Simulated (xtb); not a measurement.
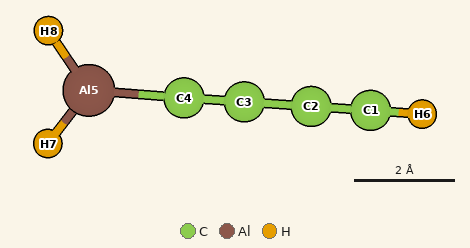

Fig. 1: The structure (ball-and-stick view, seen at a tilt; atoms are numbered from 1 in the order of the input). Sticks mark near contacts. Bond lengths as drawn: Al–C 1.94 Å, Al–H 1.55 Å, C–C 1.21 to 1.36 Å and C–H 1.05 Å.

C$_{4}$H$_{3}$Al: calculation of the molecule and its ions

- system: C$_{4}$H$_{3}$Al, SMILES C#CC#[C][AlH2]
- method: GFN1-xTB (xtb 6.7.1)

The geometry was optimised with GFN2-xTB.

**What the program printed**
```
* xtb version 6.7.1
   ID    Z sym.   atoms
    1    6 c      1-4
    2   13 al     5
    3    1 h      6-8

           -------------------------------------------------
          |                Calculation Setup                |
           -------------------------------------------------

          program call               : xtb coord --vomega --molden --wbo -P 1
          coordinate file            : coord
          omp threads                :                     1

           -------------------------------------------------
          |                 G F N 1 - x T B                 |
           -------------------------------------------------

      * Hamiltonian:
        H0-scaling (s, p, d)           1.850000    2.250000    2.000000
        zeta-weighting                 0.000000
      * Dispersion:
        s8                             2.400000
        a1                             0.630000
        a2                             5.000000
        s9                             0.000000
      * Repulsion:
        kExp                           1.500000
        rExp                           1.000000
      * Coulomb:
        alpha                          2.000000
        third order                    atomic
        anisotropic                    false
      * Halogen bond correction:
        rad-scale                      1.300000
        damping                        0.440000

          ...................................................
          :                      SETUP                      :
          :.................................................:
          :  # basis functions                  32          :
          :  # atomic orbitals                  31          :
          :  # shells                           17          :
          :  # electrons                        22          :
          :  # halogen bonds                     0          :
          :  max. iterations                   250          :
          :  Hamiltonian                  GFN1-xTB          :
          :  restarted?                      false          :
          :  GBSA solvation                  false          :
          :  PC potential                    false          :
          :  electronic temp.          300.0000000     K    :
          :  accuracy                    1.0000000          :
          :  -> integral cutoff          0.2500000E+02      :
          :  -> integral neglect         0.1000000E-07      :
          :  -> SCF convergence          0.1000000E-05 Eh   :
          :  -> wf. convergence          0.2000000E-04 e    :
          :  Broyden damping             0.4000000          :
          :  net charge                          0          :
          :  unpaired electrons                  0          :
          ...................................................

 iter      E             dE          RMSdq      gap      omega  full diag
   1    -11.4453345 -0.114453E+02  0.952E+00    4.36       0.0  T
   2    -11.4762188 -0.308843E-01  0.570E+00    4.41       1.0  T
   3    -11.4619010  0.143178E-01  0.200E+00    4.40       1.0  T
   4    -11.4814890 -0.195880E-01  0.270E-01    4.36       1.0  T
   5    -11.4817200 -0.230981E-03  0.423E-02    4.38       1.0  T
   6    -11.4817253 -0.530682E-05  0.958E-03    4.38       3.7  T
   7    -11.4817259 -0.680903E-06  0.218E-03    4.38      16.3  T
   8    -11.4817260 -0.881536E-08  0.451E-04    4.38      78.4  T
   9    -11.4817260 -0.142936E-08  0.766E-05    4.38     461.5  T
  10    -11.4817260 -0.781419E-11  0.334E-05    4.38    1059.6  T

   *** convergence criteria satisfied after 10 iterations ***

         #    Occupation            Energy/Eh            Energy/eV
      -------------------------------------------------------------
         1        2.0000           -0.6404933             -17.4287
       ...           ...                  ...                  ...
         5        2.0000           -0.5343710             -14.5410
         6        2.0000           -0.4996313             -13.5957
         7        2.0000           -0.4993727             -13.5886
         8        2.0000           -0.4649165             -12.6510
         9        2.0000           -0.4563547             -12.4180
        10        2.0000           -0.4344914             -11.8231
        11        2.0000           -0.4303427             -11.7102 (HOMO)
        12                         -0.2692901              -7.3278 (LUMO)
        13                         -0.2633998              -7.1675
        14                         -0.2118559              -5.7649
        15                         -0.1424203              -3.8755
        16                         -0.1155833              -3.1452
       ...                                ...                  ...
        31                          1.5366437              41.8142
      -------------------------------------------------------------
                  HL-Gap            0.1610526 Eh            4.3825 eV
             Fermi-level           -0.3498164 Eh           -9.5190 eV

 SCC (total)                   0 d,  0 h,  0 min,  0.005 sec
 SCC setup                      ...        0 min,  0.000 sec (  1.414%)
 Dispersion                     ...        0 min,  0.000 sec (  0.672%)
 classical contributions        ...        0 min,  0.000 sec (  0.294%)
 integral evaluation            ...        0 min,  0.001 sec ( 24.601%)
 iterations                     ...        0 min,  0.001 sec ( 29.535%)
 molecular gradient             ...        0 min,  0.002 sec ( 41.223%)
 printout                       ...        0 min,  0.000 sec (  2.122%)

         :::::::::::::::::::::::::::::::::::::::::::::::::::::
         ::                     SUMMARY                     ::
         :::::::::::::::::::::::::::::::::::::::::::::::::::::
         :: total energy             -11.206647616449 Eh    ::
         :: gradient norm              0.019954007790 Eh/a0 ::
         :: HOMO-LUMO gap              4.382463737162 eV    ::
         ::.................................................::
         :: SCC energy               -11.481725959362 Eh    ::
         :: -> electrostatic           0.005915103684 Eh    ::
         :: repulsion energy           0.277348574840 Eh    ::
         :: dispersion energy         -0.002270231927 Eh    ::
         :: halogen bond corr.         0.000000000000 Eh    ::
         :: add. restraining           0.000000000000 Eh    ::
         :: total charge               0.000000000000 e     ::
         :::::::::::::::::::::::::::::::::::::::::::::::::::::

           -------------------------------------------------
          |        vertical delta SCC IP calculation        |
           -------------------------------------------------

 iter      E             dE          RMSdq      gap      omega  full diag
   1    -10.9274441 -0.109274E+02  0.164E+00    4.38       0.0  T
   2    -10.8774438  0.500003E-01  0.209E+00    3.79       1.0  T
   3    -10.9432458 -0.658020E-01  0.876E-01    4.35       1.0  T
   4    -10.9419300  0.131581E-02  0.690E-01    4.26       1.0  T
   5    -10.9493634 -0.743340E-02  0.145E-01    4.31       1.0  T
   6    -10.9492966  0.668347E-04  0.955E-02    4.32       1.0  T
   7    -10.9494483 -0.151727E-03  0.181E-02    4.31       2.0  T
   8    -10.9494544 -0.604315E-05  0.104E-02    4.31       3.4  T
   9    -10.9494555 -0.110288E-05  0.361E-03    4.31       9.8  T
  10    -10.9494547  0.746681E-06  0.620E-03    4.31       5.7  T
  11    -10.9494554 -0.700051E-06  0.201E-03    4.31      17.5  T
  12    -10.9494555 -0.709623E-07  0.639E-04    4.31      55.3  T
  13    -10.9494555 -0.778896E-08  0.106E-05    4.31    3347.3  T
  14    -10.9494555 -0.208189E-11  0.212E-06    4.31   16703.2  T
     SCC iter.                  ...        0 min,  0.002 sec
     gradient                   ...        0 min,  0.002 sec
------------------------------------------------------------------------
empirical IP shift (eV):    4.8455
delta SCC IP (eV):    9.6383
------------------------------------------------------------------------
           -------------------------------------------------
          |        vertical delta SCC EA calculation        |
           -------------------------------------------------

 iter      E             dE          RMSdq      gap      omega  full diag
   1    -11.6050690 -0.116051E+02  0.298E+00    0.15       0.0  T
   2    -11.6412758 -0.362069E-01  0.191E+00    0.22       1.0  T
   3    -11.6416349 -0.359023E-03  0.875E-01    0.21       1.0  T
   4    -11.6428615 -0.122662E-02  0.319E-01    0.21       1.0  T
   5    -11.6431276 -0.266127E-03  0.679E-02    0.21       1.0  T
   6    -11.6431343 -0.669932E-05  0.305E-02    0.21       1.2  T
   7    -11.6431353 -0.950384E-06  0.709E-03    0.21       5.0  T
   8    -11.6431355 -0.201099E-06  0.257E-03    0.21      13.8  T
   9    -11.6431355 -0.191575E-09  0.124E-03    0.21      28.5  T
  10    -11.6431355 -0.190853E-08  0.395E-05    0.21     895.6  T
  11    -11.6431355 -0.393285E-11  0.147E-05    0.21    2406.2  T
     SCC iter.                  ...        0 min,  0.001 sec
     gradient                   ...        0 min,  0.002 sec
------------------------------------------------------------------------
empirical EA shift (eV):    4.8455
delta SCC EA (eV):   -0.4533
------------------------------------------------------------------------

------------------------------------------------------------------------
Calculation of global electrophilicity index (IP+EA)²/(8·(IP-EA))
Global electrophilicity index (eV):    1.0450
------------------------------------------------------------------------
           -------------------------------------------------
          |                Property Printout                |
           -------------------------------------------------

    * Orbital Energies and Occupations

         #    Occupation            Energy/Eh            Energy/eV
      -------------------------------------------------------------
         1        2.0000           -0.4208746             -11.4526
         2        2.0000           -0.4112771             -11.1914
         3        2.0000           -0.3841289             -10.4527
         4        2.0000           -0.3605769              -9.8118
         5        2.0000           -0.3399017              -9.2492
         6        2.0000           -0.2888114              -7.8590
         7        2.0000           -0.2803650              -7.6291
         8        2.0000           -0.2783536              -7.5744
         9        2.0000           -0.2664344              -7.2500
        10        2.0000           -0.2178451              -5.9279
        11        2.0000           -0.2157883              -5.8719
        12        0.9829           -0.0558805              -1.5206 (HOMO)
        13        0.0171           -0.0481861              -1.3112 (LUMO)
        14                         -0.0318390              -0.8664
        15                          0.0485067               1.3199
        16                          0.0883676               2.4046
        17                          0.0938042               2.5525
        18                          0.0962339               2.6187
        19                          0.1058412               2.8801
        20                          0.1070517               2.9130
        21                          0.1110245               3.0211
        22                          0.1197466               3.2585
        23                          0.1908476               5.1932
       ...                                ...                  ...
        31                          1.7545333              47.7433
      -------------------------------------------------------------
                  HL-Gap            0.0076944 Eh            0.2094 eV
             Fermi-level           -0.0939338 Eh           -2.5561 eV

  Mulliken/CM5 charges         n(s)   n(p)   n(d)
     1c    -0.30931 -0.36224   1.057  3.253  0.000
     2c    -0.07253 -0.07515   1.075  2.997  0.000
     3c    -0.08667 -0.08527   1.079  3.008  0.000
     4c    -0.30353 -0.27234   1.140  3.164  0.000
     5al    0.13424 -0.05970   1.299  1.302  0.264
     6h    -0.00257  0.05313   1.003  0.000  0.000
     7h    -0.17987 -0.09928   1.180  0.000  0.000
     8h    -0.17975 -0.09915   1.180  0.000  0.000

Wiberg/Mayer (AO) data.
largest (>0.10) Wiberg bond orders for each atom

 ---------------------------------------------------------------------------
     #   Z sym  total        # sym  WBO       # sym  WBO       # sym  WBO
 ---------------------------------------------------------------------------
     1   6 c    3.757 --     2 c    2.472     6 h    0.988     4 c    0.189
                             3 c    0.108
     2   6 c    3.959 --     1 c    2.472     3 c    1.375
     3   6 c    3.906 --     4 c    2.227     2 c    1.375     5 al   0.169
                             1 c    0.108
     4   6 c    3.839 --     3 c    2.227     5 al   1.250     1 c    0.189
     5  13 al   3.179 --     4 c    1.250     7 h    0.852     8 h    0.852
                             3 c    0.169
     6   1 h    0.998 --     1 c    0.988
     7   1 h    0.967 --     5 al   0.852
     8   1 h    0.967 --     5 al   0.852
 ---------------------------------------------------------------------------

Topologies differ in total number of bonds
Writing topology from bond orders to xtbtopo.mol

MOs/occ written to file <molden.input>

 dipole moment from electron density (au)
     X       Y       Z
   0.4905  -0.2015  -0.2583  total (Debye):    1.499

           -------------------------------------------------
          | TOTAL ENERGY              -11.368057112025 Eh   |
          | GRADIENT NORM               0.195626956830 Eh/α |
          | HOMO-LUMO GAP               0.209375672416 eV   |
           -------------------------------------------------

------------------------------------------------------------------------
------------------------------------------------------------------------
 total:
 *  cpu-time:     0 d,  0 h,  0 min,  0.019 sec
 * ratio c/w:     0.965 speedup
 SCF:
 *  cpu-time:     0 d,  0 h,  0 min,  0.014 sec
 * ratio c/w:     0.953 speedup
```

**Standard error**
```
normal termination of xtb
```

The run was set up as follows.

**Input (coord)**
```
$coord
     -4.922196092978      2.071260775062      2.646064439568  c
     -3.033335462918      1.290898371898      1.635631660182  c
     -0.910621224935      0.405166729750      0.500320109304  c
      1.001929011824     -0.394538910025     -0.535722238522  c
      4.010304972088     -1.702932366385     -2.158876037104  al
     -6.565142882989      2.757962682311      3.515489634985  h
      4.686074813706     -1.089122864941     -4.941620587814  h
      5.906841669667     -3.446977614337     -0.766733698353  h
$end
```

**File .CHRG**
```
0
```

**File .UHF**
```
0
```

Run as:
```bash
xtb coord --vomega --molden --wbo -P 1 > run.log
```

**Key numbers**

- outcome: converged
- electrons treated: 22
- total energy: −11.206648 hartree
- dispersion energy: −0.002270 hartree
- basis functions: 32
- hardware: 1 thread of Intel Xeon (Granite Rapids), 64 GiB of memory available, shared host
- peak memory: 0.068 GiB
